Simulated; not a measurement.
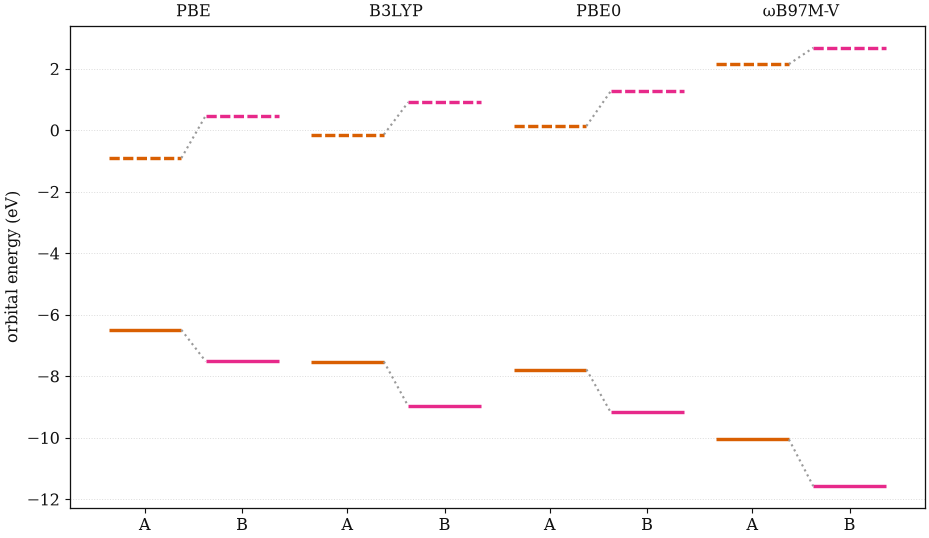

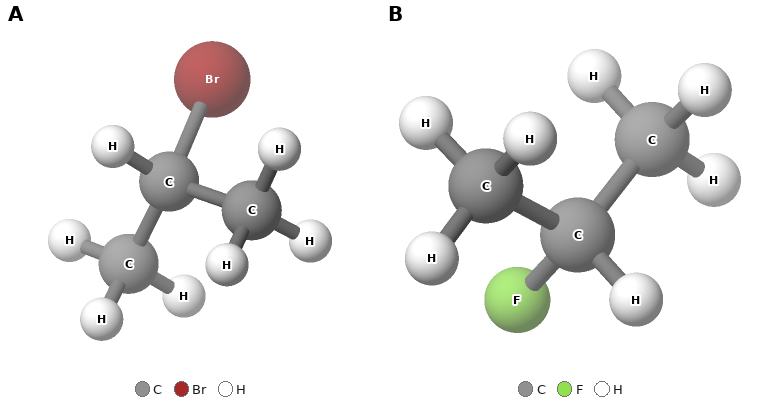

One change: A, C₃H₇Br (SMILES CC(C)Br), becomes B, C₃H₇F (SMILES CC(C)F). Br on C is replaced by F. HOMO (solid) and LUMO (dashed) computed in def2-TZVPP at PBE0-D4/def2-TZVP geometries, both minima by their frequencies, gas phase. Empty levels above zero depend strongly on the basis.

### What does the change do to HOMO and LUMO?

PBE: the HOMO falls by 1.03 eV, the LUMO rises by 1.38 eV, and the separation goes from 5.59 to 7.99 eV. B3LYP: the HOMO falls by 1.45 eV, the LUMO rises by 1.05 eV, and the separation goes from 7.39 to 9.88 eV. PBE0: the HOMO falls by 1.39 eV, the LUMO rises by 1.13 eV, and the separation goes from 7.92 to 10.44 eV. ωB97M-V: the HOMO falls by 1.52 eV, the LUMO rises by 0.53 eV, and the separation goes from 12.20 to 14.25 eV.

### Do the functionals agree on the effect?

They agree on the direction for both levels; the HOMO shift lies between −1.52 and −1.03 eV and the LUMO shift between 0.53 and 1.38 eV, while the separations themselves differ by up to 6.6 eV between functionals.
